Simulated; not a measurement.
# Run report: As2Se3, single-point calculation

System: As2Se3 (R-3m, 5 atoms in the cell).
Method: DFT, r2SCAN, plane waves, PAW, no spin polarisation.

The structure was built on a prototype by a generator. The geometry comes from this level: r2scan-rvv10. It belongs to a series of runs on one base structure; here: drawn settings.

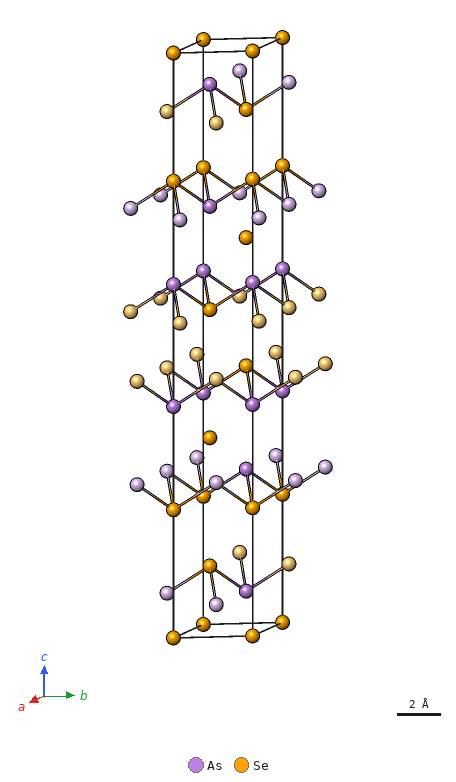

Fig. 1: The input geometry (ball-and-stick view of the cell 3 times as large as that of the calculation, set on its symmetry axes, seen slightly off an axis; neighbours outside the cell are drawn fainter).

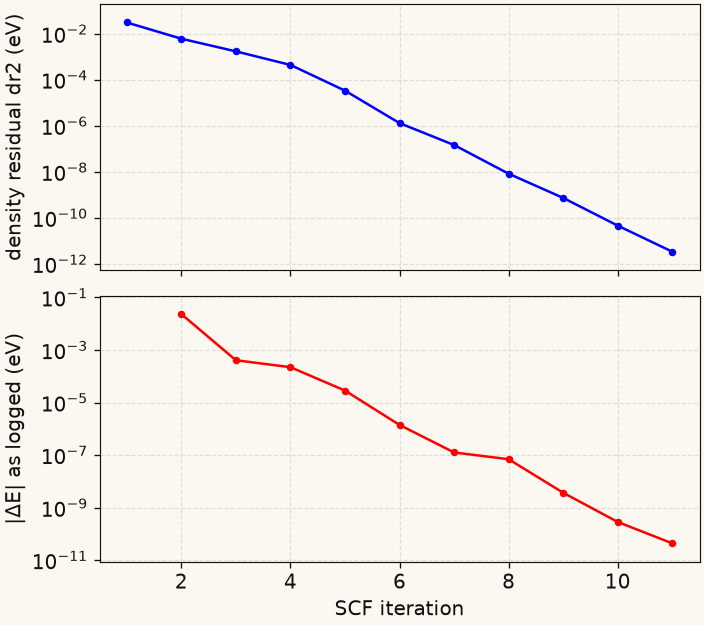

Fig. 2: Convergence of the self-consistent field: density residual dr2 and size of the energy change against the SCF iteration. The residual falls at every step.

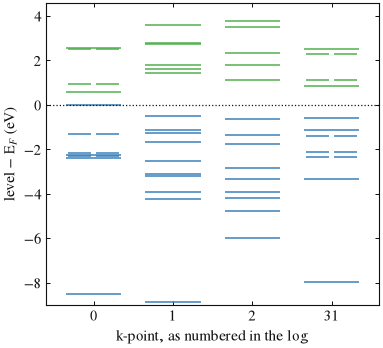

Fig. 3: Kohn–Sham levels near the Fermi level (dotted) at the few k-points that the log prints; levels within 0.02 eV of each other stand side by side. Among these points the highest filled and lowest empty levels are 0.58 eV apart, which is the gap on the mesh.

The input that produced these results follows, with the program's output.

### Input file
```yaml
crystal:
  lattice:
    - [1.8857463201, 1.0887361455, 9.355392753]
    - [-1.8857463201, 1.0887361455, 9.355392753]
    - [0.0, -2.1774722911, 9.355392753]
  atoms:
    - { symbol: As, position: [0.3956845603, 0.3956845603, 0.3956845603] }
    - { symbol: As, position: [0.6043154397, 0.6043154397, 0.6043154397] }
    - { symbol: Se, position: [0.2190948229, 0.2190948229, 0.2190948229] }
    - { symbol: Se, position: [0.7809051771, 0.7809051771, 0.7809051771] }
    - { symbol: Se, position: [0.0, 0.0, 0.0] }
kpoints:
  mp_grid: { grid: [6, 6, 6] }
hamiltonian:
  xc: r2scan
scf:
  occupations: { method: fixed }
output:
  optics:
    e_range: [0.5, 10]
    de: 0.2
    sigma: 0.25
    scissors: 0
    scheme: gaussian
    bands: auto
    kdotp_interpolation: "off"
```

Command:
```bash
dft run input.yaml --threads 4 --pin off --max-ram 5529MiB --backend cpu --events-out ev --progress --plain --runs-dir out
```

### The program's output
```
basis.fft_grid_basis auto: the FFT boxes are laid along the combinations [[1, 0, -1], [0, 1, -1], [0, 0, 1]] of the cell's own vectors, 3.771, 3.771 and 9.605 Å long. The dense box has 30×30×72 points. Along the cell's own vectors, as sized, it would have 72×72×72, 5.76 times as many. Of the 12 symmetry operations that the crystal satisfies within crystal.symmetry.tolerance (time reversal apart; of a slab, those that keep its plane) the dense box along the cell's own vectors carries 12, and the one as laid loses 8 of those. basis.fft_grid_basis: typed keeps the cell's own vectors: state it where this run's energies or levels are differenced outside the engine with another run's, or held beside a run that keeps those vectors.
Engine: dft, aarch64-unknown-linux-gnu
Pseudopotentials: kind: paw
Pseudopotential: As, paw, valence charge 15, recommended cutoff 500 eV (meta_gga), As.paw
Pseudopotential: Se, paw, valence charge 16, recommended cutoff 500 eV (meta_gga), Se.paw
Functional definition: r2SCAN
  parameter k0 = 0.174
  parameter k1 = 0.065
  parameter a1 = 4.9479
  exchange = r2scan_x(k0 = k0, k1 = k1, a1 = a1)
  correlation = r2scan_c
Crystal: 5 atoms, lattice volume = 115.244 Å³
Basis set: ecut = 500 eV, 2873 PW (Γ), FFT grids on a1−a3, a2−a3, a3, exchange–correlation on 120×120×288 points (64 copies of the dense FFT grid, shifted against one another)
Bands: 47, of which v1, the nominal top of the filled ones, is band 39 counted from 1 (38 counted from 0)
Symmetry: 12 space group operations
Space group: R-3m (ITA 166), of the structure as read, at distance tolerance 4.9e-5 Å
k-points: 32 of 216
Non-local potential: As, projectors of the file, l = 0: 2, l = 1: 2, l = 2: 3, l = 3: 1
Non-local potential: Se, projectors of the file, l = 0: 2, l = 1: 2, l = 2: 3, l = 3: 1
PAW form: soft (Blöchl's): semilocal exchange-correlation on the pseudo side does not see the compensation charge
PAW frozen core: As, regenerated for the run's functional (the file was generated under x = pbe(κ = 0.804, μ = 0.2195149727645171), c = pbe(β = 0.06672455060314922))
PAW frozen core: Se, regenerated for the run's functional (the file was generated under x = pbe(κ = 0.804, μ = 0.2195149727645171), c = pbe(β = 0.06672455060314922))
PAW one-centre angular grid: As, 590 points (default); XC on 160 Gauss nodes
PAW one-centre angular grid: Se, 590 points (default); XC on 160 Gauss nodes
Initial density: superposition of atomic densities (neutral atoms: chi_scale 0, normalization atom), corrected by the library's trained network
Initial wavefunctions: pseudopotential atomic-orbital guess
Functional: x = r2scan, c = r2scan; τ floored in thin density (d = 2e-4 eV/Å³)
SCF iter   1: F=—  HF=-26163.903737 eV  |F-HF|=—  |Δ(HF+E_count)|=         —  Δρ=3.83e-3  dr2=3.04e-2  dr2_τ=7.96e-3  ethr=1.77e-3  ⟨swp⟩=4.2  Hψ=4678  notcnv=0  defer=135
preconditioner: auto → Resta (q_TF=auto, 2.556 Å⁻¹)  ε∞=4.1  [insulator: Δε(μ)=0.564 eV  Ē_g=10.358 eV  n_scr=36 (ndim 8)  ℏωp=18.3 eV  f_vac=0.043  ε∞_Penn≈4.1]
SCF iter   2: F=—  HF=-26163.926909 eV  |F-HF|=—  |Δ(HF+E_count)|=   2.32e-2  Δρ=2.17e-3  dr2=5.99e-3  dr2_τ=1.47e-4  ethr=3.90e-5  ⟨swp⟩=2.1  Hψ=3079  notcnv=0  defer=187
SCF iter   3: F=—  HF=-26163.927315 eV  |F-HF|=—  |Δ(HF+E_count)|=   4.07e-4  Δρ=9.37e-4  dr2=1.69e-3  dr2_τ=3.95e-5  ethr=7.69e-6  ⟨swp⟩=2.0  Hψ=1776  notcnv=0  defer=188
SCF iter   4: F=—  HF=-26163.927536 eV  |F-HF|=—  |Δ(HF+E_count)|=   2.21e-4  Δρ=4.36e-4  dr2=4.35e-4  dr2_τ=9.36e-6  ethr=2.16e-6  ⟨swp⟩=2.0  Hψ=1774  notcnv=0  defer=188
SCF iter   5: F=—  HF=-26163.927565 eV  |F-HF|=—  |Δ(HF+E_count)|=   2.85e-5  Δρ=1.46e-4  dr2=3.32e-5  dr2_τ=6.39e-7  ethr=5.57e-7  ⟨swp⟩=2.4  Hψ=2277  notcnv=0  defer=164
SCF iter   6: F=—  HF=-26163.927566 eV  |F-HF|=—  |Δ(HF+E_count)|=   1.40e-6  Δρ=3.12e-5  dr2=1.29e-6  dr2_τ=2.25e-8  ethr=4.26e-8  ⟨swp⟩=2.1  Hψ=2364  notcnv=0  defer=49
SCF iter   7: F=—  HF=-26163.927566 eV  |F-HF|=—  |Δ(HF+E_count)|=   1.26e-7  Δρ=9.92e-6  dr2=1.44e-7  dr2_τ=7.54e-9  ethr=1.65e-9  ⟨swp⟩=2.0  Hψ=2278  notcnv=0  defer=49
SCF iter   8: F=—  HF=-26163.927566 eV  |F-HF|=—  |Δ(HF+E_count)|=   6.94e-8  Δρ=3.43e-6  dr2=8.15e-9  dr2_τ=1.53e-10  ethr=1.85e-10  ⟨swp⟩=2.0  Hψ=2503  notcnv=0  defer=49
SCF iter   9: F=—  HF=-26163.927566 eV  |F-HF|=—  |Δ(HF+E_count)|=   3.68e-9  Δρ=7.08e-7  dr2=7.23e-10  dr2_τ=2.19e-11  ethr=1.05e-11  ⟨swp⟩=2.0  Hψ=2383  notcnv=0  defer=49
SCF iter  10: F=—  HF=-26163.927566 eV  |F-HF|=—  |Δ(HF+E_count)|=  2.84e-10  Δρ=1.88e-7  dr2=4.52e-11  dr2_τ=7.30e-13  ethr=1.00e-12  ⟨swp⟩=2.0  Hψ=2703  notcnv=0  defer=49
SCF iter  11: F=-26163.927566 eV  HF=-26163.927566 eV  |F-HF|=1.46e-11  |Δ(HF+E_count)|=  4.37e-11  Δρ=5.09e-8  dr2=3.33e-12  dr2_τ=1.39e-13  ethr=1.00e-12  ⟨swp⟩=8.8  Hψ=6103  notcnv=0
SCF 1 converged in 11 iterations: F = -26163.927566 eV  dr2 = 3.33e-12
  greatest PAW one-centre occupation: 1.000 electrons in one spin orbital (limit 2), on the Se atom at site 4 (counted from 0), in its partial waves of l = 2
NSCF: frozen V_eff on 32 k-points
NSCF: frozen V_eff on 1 k-points
NSCF: frozen V_eff on 1 k-points
NSCF: frozen V_eff on 1 k-points
SCF converged after 11 iterations
Free energy (F): -26163.927566 eV
Harris-Foulkes:  -26163.927566 eV  (|F-HF|=1.46e-11)
Internal energy: -26163.927566 eV  (E = F + TS)
E sigma→0 (E₀):  -26163.927566 eV
Fermi energy:    9.103913 eV
--- Per-component energies (eV) ---
  E_band       = -1680.667688
  E_kinetic    = 556.939271
  E_local      = -10917.994363  (includes V_loc(G=0)·N_el)
  E_nonlocal   = -3125.099578
  E_hartree    = 5601.101892
  E_xc         = -441.951485
  E_vxc        = -485.186499  (∫ρ·V_xc dr)
  E_paw        = -9468.492509  (= ΣΔE_a)
  E_vpaw       = 1063.589482  (= ΣTr[D̂ρ^β])
  E_aug_tail   = -0.000631  (compensation charges beyond the density's cutoff)
  E_vtau       = 24.880791  (kinetic-family band-sum trace: ∫τ·v_τ [+ j·A + Jᵃ·Aᵃ] dr)
  E_ewald      = -8360.221038
  E_core_change = -8.209126  (= ΣΔE_core)
  E_smearing   = -0.000000  (= −TS)
  E_closure    = 0.000000  (closes the sum)
  Σ components = -26163.927566   (vs F -26163.927566, Δ=0.00e0)
--- Band table (eV; the first three rows and the last of 32) ---
  k-point 0: bands = ["-39.6720", "-39.6720", "-39.6720", "-39.6720", "-39.6550", "-39.6550", "-39.6546", "-39.6546", "-39.6473", "-39.6472", "-39.3936", "-39.3839", "-39.3839", "-39.3474", "-39.3474", "-28.2339", "-28.2339", "-28.2336", "-28.2336", "-28.2308", "-28.2305", "-28.2289", "-28.2289", "-28.2287", "-28.2287", "-7.0136", "-6.2055", "-4.8861", "-0.8791", "0.6087", "6.6968", "6.8052", "6.8052", "6.8538", "6.9237", "6.9237", "7.7942", "7.7942", "9.1039", "9.6801", "10.0415", "10.0415", "11.6072", "11.6072", "11.6630", "15.5874", "16.8094"]
  k-point 1: bands = ["-39.6720", "-39.6720", "-39.6718", "-39.6718", "-39.6550", "-39.6550", "-39.6547", "-39.6546", "-39.6472", "-39.6471", "-39.3935", "-39.3840", "-39.3839", "-39.3474", "-39.3472", "-28.2343", "-28.2341", "-28.2336", "-28.2334", "-28.2304", "-28.2302", "-28.2290", "-28.2288", "-28.2285", "-28.2283", "-6.6882", "-5.9184", "-4.6863", "-0.9889", "0.2258", "4.8532", "5.1696", "5.9103", "5.9855", "6.5541", "7.4364", "7.8427", "7.9854", "8.6097", "10.5158", "10.7139", "10.8992", "11.8271", "11.8622", "12.7135", "15.0091", "16.2161"]
  k-point 2: bands = ["-39.6720", "-39.6719", "-39.6715", "-39.6714", "-39.6551", "-39.6551", "-39.6548", "-39.6546", "-39.6470", "-39.6469", "-39.3933", "-39.3841", "-39.3839", "-39.3474", "-39.3468", "-28.2353", "-28.2350", "-28.2334", "-28.2330", "-28.2302", "-28.2298", "-28.2287", "-28.2284", "-28.2276", "-28.2274", "-5.7658", "-5.1725", "-4.2745", "-1.7136", "-0.8641", "3.1258", "4.3250", "4.9243", "5.1796", "5.7637", "6.2727", "7.3421", "7.7222", "8.4818", "10.2378", "10.8983", "11.4373", "12.5921", "12.8770", "13.8717", "14.1342", "16.2387"]
  k-point 31: bands = ["-39.6720", "-39.6720", "-39.6720", "-39.6720", "-39.6550", "-39.6550", "-39.6546", "-39.6546", "-39.6473", "-39.6472", "-39.3936", "-39.3839", "-39.3839", "-39.3474", "-39.3474", "-28.2339", "-28.2339", "-28.2336", "-28.2336", "-28.2308", "-28.2305", "-28.2289", "-28.2289", "-28.2287", "-28.2287", "-6.9242", "-6.4137", "-4.6629", "-1.3227", "1.1189", "5.7539", "6.7669", "6.7669", "7.0011", "7.0011", "7.7133", "7.7133", "7.9720", "8.5299", "9.9588", "10.2402", "10.2402", "11.3901", "11.3901", "11.6050", "15.7662", "16.5902"]
```

### File optics_head.txt
```
# E[eV]	eps2_xx	eps2_yy	eps2_zz	eps2_xy	eps2_xz	eps2_yz	eps1_xx	eps1_yy	eps1_zz	eps1_xy	eps1_xz	eps1_yz	loss_summed_bands_xx	loss_summed_bands_yy	loss_summed_bands_zz	eps1_completed_xx	eps1_completed_yy	eps1_completed_zz	eps2_completed_xx	eps2_completed_yy	eps2_completed_zz	loss_completed_xx	loss_co
# format = dft-optics/6
# eps_inf(xx yy zz) = 29.922617 29.922617 28.441600
# eps_inf_bands = all
# eps_inf_summed_bands(xx yy zz) = 29.900080 29.900080 28.419052
# eps_inf_completed(xx yy zz) = 29.922617 29.922617 28.441600
# k_sum = mesh_points (output.optics.kdotp_interpolation: off)
# eps_inf_relative_error = 0.1520
# f_sum_n_eff(xx yy zz) = 39.568544 39.568544 39.933849 of n_electrons = 78.000000
# f_sum_n_eff_momentum_only(xx yy zz) = 29.492643 29.492643 29.917186
# loss_f_sum_n_eff(xx yy zz) = 39.568544 39.568544 39.933849
# perfect_screening_sum(xx yy zz) = 0.966555 0.966555 0.964812
# perfect_screening_sum_on_rows(xx yy zz) = 0.966559 0.966559 0.964768
# the maxima of the summed bands' own loss function (the loss_summed_bands columns) are measured between the rows too: peak_sampling_summed_bands says what part of their heights the rows count for, and missed_extrema_summed_bands lists those of which they count for under four fifths, the half width
# peak_sampling_summed_bands_xx(least_part_sampled least_sampled_at_ev n_extrema n_missed) = 9.845233e-1 7.9357265718482655 6 0
# peak_sampling_summed_bands_yy(least_part_sampled least_sampled_at_ev n_extrema n_missed) = 9.845233e-1 7.935726571848267 6 0
# peak_sampling_summed_bands_zz(least_part_sampled least_sampled_at_ev n_extrema n_missed) = 9.238015e-1 7.274298353873288 7 0
# peak_sampling_completed and missed_extrema_completed say the same of the loss function that is bounded in the bands left out (the loss_completed columns), of its maxima between two points that are bounded alone
# peak_sampling_completed_xx(least_part_sampled least_sampled_at_ev n_extrema n_missed) = 9.817851e-1 7.930347936448831 6 0
# peak_sampling_completed_yy(least_part_sampled least_sampled_at_ev n_extrema n_missed) = 9.817851e-1 7.930347936448833 6 0
# peak_sampling_completed_zz(least_part_sampled least_sampled_at_ev n_extrema n_missed) = 9.375337e-1 7.267151135395291 7 0
# n_bands = 176
# n_bands_set_by = photon_energy
# the loss_summed_bands columns' heights are not shown to be converged in n_bands (drawn for output.optics.bands)
# valid_up_to_ev = 56.738405
# least_direct_gap_ev = 5.762279e-1 at k(fractional) = 0.000000 0.000000 0.000000, k_point = 0, channel = 0, bands = 38 39 (counted from 0)
# evaluated_top_ev = 111.200000
# all_electron_strengths = true
# band_completion = completed
# the eps1, eps2 and loss_summed_bands columns, and eps_inf_summed_bands or eps1_interband_at_0, are the summed bands' own on every row. eps_inf is eps_inf_completed where that is given along all three axes. loss_summed_bands is the loss function of that eps1 and eps2 (beside carriers the total's).
# response = whole
# tolerance = 0.01
# method = lanczos_chains
# lanczos_steps = 4
# chains_run = together
# ended_by = wanted_rows_settled
# boundable_up_to_ev = 56.738373
# wanted_up_to_ev = 39.884776
# the run works to bound the rows up to wanted_up_to_ev and no higher ones, so that a peak of the completed columns over that energy may read nan with no warning: a higher spectra_wanted_up_to under output.optics.bands (a deck at auto types it in the place of auto) has the run work for it too
# bound_at_0(xx yy zz) = bounded bounded bounded
# rows_by_bound_xx(bounded bounds_too_wide limited_by_band_error limited_by_mesh_spread above_boundable_range not_finite) = 48 0 0 0 0 0
# rows_by_bound_yy(bounded bounds_too_wide limited_by_band_error limited_by_mesh_spread above_boundable_range not_finite) = 48 0 0 0 0 0
# rows_by_bound_zz(bounded bounds_too_wide limited_by_band_error limited_by_mesh_spread above_boundable_range not_finite) = 48 0 0 0 0 0
# bounded_ranges_ev_xx = 0.600000-10.000000
# bounded_ranges_ev_yy = 0.600000-10.000000
# bounded_ranges_ev_zz = 0.600000-10.000000
```

### Summary

| quantity | value |
| --- | --- |
| outcome | converged |
| space group (tolerance 0.01 Å) | R-3m (166) |
| electrons treated | 78 |
| free energy | −26163.9276 eV |
| Fermi energy | 9.104 eV |
| gap on the k-point mesh | 0.58 eV |
| hardware | 4 threads of Arm Neoverse N1, 98 GiB of memory available, shared host |
| wall time | 63 s (CPU time 4.1 min) |
| peak memory | 1.3 GiB |

### Remarks

Settings chosen away from the usual ones: drawn settings.
